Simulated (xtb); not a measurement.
# CH9BeNSi2 (BeMe(N(SiH3)2)): GFN0-xTB

Aim: the vertical singlet–triplet gap of CH9BeNSi2 (BeMe(N(SiH3)2)) at GFN0-xTB, from 2 runs. 

The results are computed with xtb 6.7.1.

18 further runs of the same task are left out: 18 set aside as unsound or not needed.

## (1) The system as given

CH9BeNSi2: 14 atoms, total charge 0, spin state singlet. As SMILES, `[CH3][Be][N]([SiH3])[SiH3]`. Geometry: a GFN2-xTB relaxation, a rough one for these elements and not checked as a minimum.

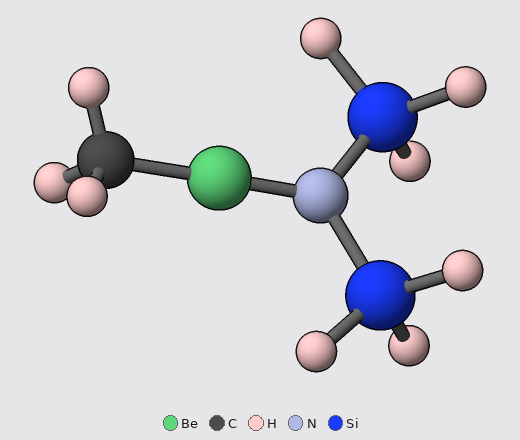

Viewed from a chosen angle; beryllium green, carbon dark grey, hydrogen pink, nitrogen light blue, silicon blue.

## (2) Energy and forces at GFN0-xTB

Input file start.xyz:

```xyz
14
CH9BeNSi2
Be    -0.00123000     0.00665000     1.03691000
C     -0.01463000    -0.01789000     2.76407000
H     -1.00790000     0.05271000     3.20446000
H      0.54848000     0.79228000     3.22418000
H      0.41052000    -0.92590000     3.18941000
N      0.00672000     0.01033000    -0.50315000
Si     0.02332000     1.47675000    -1.43322000
Si    -0.00875000    -1.45631000    -1.43281000
H      1.21187000     1.50741000    -2.28761000
H      0.05003000     2.58174000    -0.47271000
H     -1.17938000     1.54676000    -2.26575000
H     -1.20155000    -1.49114000    -2.28123000
H     -0.02747000    -2.56066000    -0.47164000
H      1.18995000    -1.52272000    -2.27090000
```

Run with:

```
xtb start.xyz --grad --gfn 0 --parallel 1 | tee xtb.out
```

The program printed:

```text
* xtb version 6.7.1
[...]
          :  # basis functions                  50          :
[...]
          :  # electrons                        28          :
[...]
 Zeroth order Hamiltonian       ...        0 min,  0.001 sec (  8.293%)
[...]
         ::                     SUMMARY                     ::
         :::::::::::::::::::::::::::::::::::::::::::::::::::::
         :: total energy             -14.612629412400 Eh    ::
         :: gradient norm              0.023700839152 Eh/a0 ::
         :: HOMO-LUMO gap              5.206185343536 eV    ::
         ::.................................................::
         :: H0 energy                -14.635684883583 Eh    ::
         :: repulsion energy           0.168699134363 Eh    ::
         :: electrostat energy        -0.141667927257 Eh    ::
         :: -> Gsolv                   0.000000000000 Eh    ::
         ::    -> Gsasa                0.000000000000 Eh    ::
         ::    -> Gshift               0.000000000000 Eh    ::
         :: dispersion energy         -0.003975735924 Eh    ::
         :: short-range corr.         -0.000000000000 Eh    ::
         :: add. restraining           0.000000000000 Eh    ::
         :: total charge               0.000000000000 e     ::
         :::::::::::::::::::::::::::::::::::::::::::::::::::::
[...]
        14        2.0000           -0.4384205             -11.9300 (HOMO)
        15                         -0.2470967              -6.7238 (LUMO)
[...]
     #   Z          covCN         q      C6AA      α(0)
     1   4 Be       1.944     0.270    31.079    11.782
     2   6 C        3.612    -0.419    33.876     8.489
     3   1 H        0.925     0.125     1.571     1.960
     4   1 H        0.925     0.125     1.573     1.961
     5   1 H        0.925     0.125     1.574     1.962
     6   7 N        2.419    -0.892    45.913    10.137
     7  14 Si       4.001     0.615   133.133    21.296
     8  14 Si       4.005     0.615   133.135    21.296
     9   1 H        0.918    -0.098     5.484     3.663
    10   1 H        0.918    -0.087     5.122     3.540
    11   1 H        0.918    -0.097     5.471     3.658
    12   1 H        0.918    -0.098     5.481     3.662
    13   1 H        0.918    -0.087     5.126     3.541
    14   1 H        0.918    -0.097     5.474     3.659
[...]
     #   Z sym  total        # sym  WBO       # sym  WBO       # sym  WBO
 ---------------------------------------------------------------------------
     1   4 Be   1.754 --     2 C    0.881     6 N    0.685
     2   6 C    3.758 --     4 H    0.952     5 H    0.951     3 H    0.951
                             1 Be   0.881
     3   1 H    0.988 --     2 C    0.951
     4   1 H    0.988 --     2 C    0.952
     5   1 H    0.988 --     2 C    0.951
     6   7 N    2.741 --     7 Si   0.998     8 Si   0.997     1 Be   0.685
     7  14 Si   3.787 --     6 N    0.998    11 H    0.890     9 H    0.890
                            10 H    0.884
     8  14 Si   3.787 --     6 N    0.997    14 H    0.890    12 H    0.890
                            13 H    0.883
     9   1 H    0.909 --     7 Si   0.890
    10   1 H    0.907 --     7 Si   0.884
[...]
          | TOTAL ENERGY              -14.612629412400 Eh   |
          | GRADIENT NORM               0.023700839152 Eh/α |
          | HOMO-LUMO GAP               5.206185343536 eV   |
           -------------------------------------------------
[...]
```

Standard error:

```text
normal termination of xtb
```

It took 0.068 s on 1 thread of Intel Xeon Platinum 8175M at 2.50GHz (Skylake/Cascade Lake), shared host.

## (3) The triplet

Input file geom.xyz:

```xyz
14

Be    -0.00123     0.00665     1.03691
C     -0.01463    -0.01789     2.76407
H     -1.00790     0.05271     3.20446
H      0.54848     0.79228     3.22418
H      0.41052    -0.92590     3.18941
N      0.00672     0.01033    -0.50315
Si     0.02332     1.47675    -1.43322
Si    -0.00875    -1.45631    -1.43281
H      1.21187     1.50741    -2.28761
H      0.05003     2.58174    -0.47271
H     -1.17938     1.54676    -2.26575
H     -1.20155    -1.49114    -2.28123
H     -0.02747    -2.56066    -0.47164
H      1.18995    -1.52272    -2.27090
```

Run with:

```
xtb geom.xyz --gfn 0 --json --grad -u 2 -P 1 > run.log 2> xtb.err
```

The program printed:

```text
* xtb version 6.7.1
[...]
          :  # basis functions                  50          :
[...]
          :  # electrons                        28          :
[...]
 Zeroth order Hamiltonian       ...        0 min,  0.001 sec (  7.506%)
[...]
         ::                     SUMMARY                     ::
         :::::::::::::::::::::::::::::::::::::::::::::::::::::
         :: total energy             -14.421307256731 Eh    ::
         :: gradient norm              0.091799799223 Eh/a0 ::
         :: HOMO-LUMO gap              0.398178605955 eV    ::
         ::.................................................::
         :: H0 energy                -14.444362727913 Eh    ::
         :: repulsion energy           0.168699134363 Eh    ::
         :: electrostat energy        -0.141667927257 Eh    ::
         :: -> Gsolv                   0.000000000000 Eh    ::
         ::    -> Gsasa                0.000000000000 Eh    ::
         ::    -> Gshift               0.000000000000 Eh    ::
         :: dispersion energy         -0.003975735924 Eh    ::
         :: short-range corr.         -0.000000000000 Eh    ::
         :: add. restraining           0.000000000000 Eh    ::
         :: total charge               0.000000000000 e     ::
         :::::::::::::::::::::::::::::::::::::::::::::::::::::
[...]
        15        0.9995           -0.2470967              -6.7238 (HOMO)
        16        0.0005           -0.2324639              -6.3257 (LUMO)
[...]
     #   Z          covCN         q      C6AA      α(0)
     1   4 Be       1.944     0.270    31.079    11.782
     2   6 C        3.612    -0.419    33.876     8.489
     3   1 H        0.925     0.125     1.571     1.960
     4   1 H        0.925     0.125     1.573     1.961
     5   1 H        0.925     0.125     1.574     1.962
     6   7 N        2.419    -0.892    45.913    10.137
     7  14 Si       4.001     0.615   133.133    21.296
     8  14 Si       4.005     0.615   133.135    21.296
     9   1 H        0.918    -0.098     5.484     3.663
    10   1 H        0.918    -0.087     5.122     3.540
    11   1 H        0.918    -0.097     5.471     3.658
    12   1 H        0.918    -0.098     5.481     3.662
    13   1 H        0.918    -0.087     5.126     3.541
    14   1 H        0.918    -0.097     5.474     3.659
[...]
     #   Z sym  total        # sym  WBO       # sym  WBO       # sym  WBO
 ---------------------------------------------------------------------------
     1   4 Be   1.538 --     6 N    0.679     2 C    0.336     7 Si   0.204
                             8 Si   0.203
     2   6 C    3.289 --     4 H    0.955     3 H    0.955     5 H    0.955
                             1 Be   0.336
     3   1 H    0.990 --     2 C    0.955
     4   1 H    0.990 --     2 C    0.955
     5   1 H    0.990 --     2 C    0.955
     6   7 N    2.721 --     7 Si   0.990     8 Si   0.990     1 Be   0.679
     7  14 Si   4.092 --     6 N    0.990     9 H    0.887    11 H    0.887
                            10 H    0.875     1 Be   0.204     8 Si   0.191
     8  14 Si   4.090 --     6 N    0.990    12 H    0.887    14 H    0.887
                            13 H    0.875     1 Be   0.203     7 Si   0.191
     9   1 H    0.908 --     7 Si   0.887
[...]
          | TOTAL ENERGY              -14.421307256731 Eh   |
          | GRADIENT NORM               0.091799799223 Eh/α |
          | HOMO-LUMO GAP               0.398178605955 eV   |
           -------------------------------------------------
[...]
```

Standard error:

```text
normal termination of xtb
```

Run time: 0.068 s. Hardware: 1 thread of Intel Xeon Platinum 8175M at 2.50GHz (Skylake/Cascade Lake), shared host.

## (4) Results

At GFN0-xTB:

```
                                        quantity          value
                           singlet: total energy   -14.61263 Eh
                          singlet: dipole moment         0.52 D
                            singlet: HOMO energy      -11.93 eV
                            singlet: LUMO energy       -6.72 eV
                          singlet: HOMO–LUMO gap        5.21 eV
                      singlet: dispersion energy  -10.44 kJ/mol
               singlet: largest force on an atom     0.677 eV/Å
         singlet: mean polarisability (D4 model)    100.6 bohr³
                           triplet: total energy   -14.42131 Eh
                          triplet: dipole moment        13.26 D
            triplet: HOMO energy (partly filled)       -6.72 eV
                            triplet: LUMO energy       -6.33 eV
                      triplet: dispersion energy  -10.44 kJ/mol
               triplet: largest force on an atom     3.906 eV/Å
         triplet: mean polarisability (D4 model)    100.6 bohr³
vertical energy of the triplet above the singlet       5.206 eV
```

What this shows: The method runs without spin polarisation, so open shells lack the exchange term that lowers high spin: such gaps come out too high and can have the wrong sign. The largest force (singlet) is 0.68 eV/Å: the shape isn't a stationary point for this species at this level. At this shape the triplet lies 5.21 eV (120 kcal/mol) above the singlet.
